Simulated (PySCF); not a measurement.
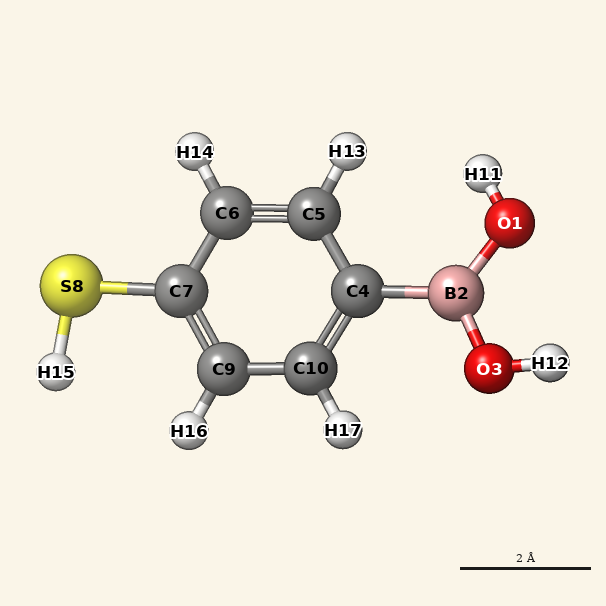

The geometry was computed by an optimisation with PBE0-D3(BJ)/def2-SVP. No frequency run is at hand to confirm it as a minimum.

Give the bond lengths. Leave out bonds to hydrogen.

```csv
bond,length (Å),order
O1–B2,1.366,single
B2–O3,1.359,single
B2–C4,1.567,single
C4–C5,1.403,aromatic
C4–C10,1.403,aromatic
C5–C6,1.389,aromatic
C6–C7,1.402,aromatic
C7–S8,1.763,single
C7–C9,1.401,aromatic
C9–C10,1.390,aromatic
```

Run time: the PBE0-D3(BJ)/def2-SVP geometry optimisation behind this took 3.8 min (wall time) on one thread of Arm Neoverse N1. Shared host.
